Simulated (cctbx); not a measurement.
# Bonding in the diffraction of CsGeBr₃

CsGeBr₃, cubic, space group Pm3̄m (No. 221), with a = 5.575 Å. Static structure factors of the conventional cell, from a PBE density from GPAW (a 450 eV cutoff and 4 × 4 × 4 k-points), are set against those of free spherical atoms at the same places. The geometry is the one relaxed with PBE.

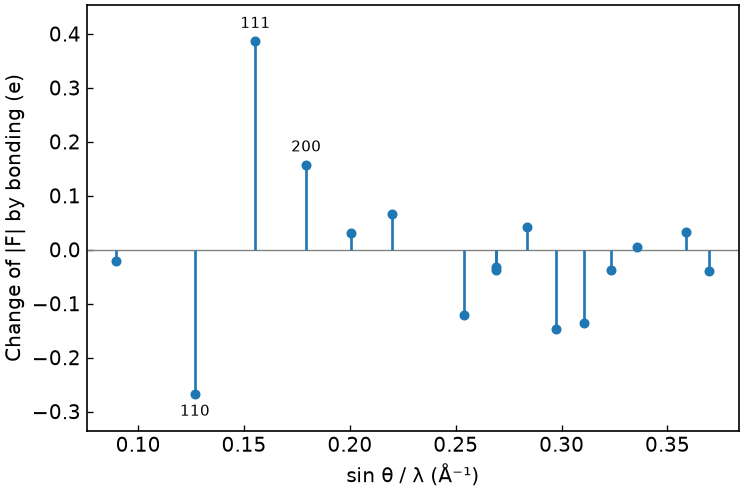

Among the reflections shown the largest change is on 111: |F| goes from 109.18 to 109.57 e, a change of +0.4 %. Past 0.25 Å⁻¹ no reflection shown changes by more than 0.15 e. The outer electrons, which bonding moves, are spread out in space, so they scatter to low angles; the compact cores rule the rest.

```
reflection  d (Å)  free atoms (e)  crystal (e)  change (e)
       100  5.575           11.54        11.52      −0.021
       110  3.942           46.13        45.86      −0.268
       111  3.219          109.18       109.57       0.386
       200  2.788          157.77       157.93       0.157
       210  2.493            9.40         9.43       0.031
       211  2.276           40.55        40.62       0.067
       220  1.971          140.71       140.59      −0.121
       221  1.858            8.42         8.39      −0.032
```

The run says nothing on whether this crystal structure is the stable one.

Values given without a source come from calculations.

Wall times in the study that this comes from, which may hold more runs than are used here (CsGeBr3), on shared hosts:

| program | run | level | atoms | k-mesh | cutoff | hardware | wall time |
| --- | --- | --- | --- | --- | --- | --- | --- |
| GPAW | SCF and density | PBE | 5 | 4×4×4 | 450 eV | 4 MPI ranks of Arm Neoverse V2 | 6.3 s |
| cctbx | structure factors | – | – | – | – | 1 thread of Arm Neoverse V2 | 0.25 s |

Each time is that of one step. Some steps read the files of earlier runs, which need not all be listed here.
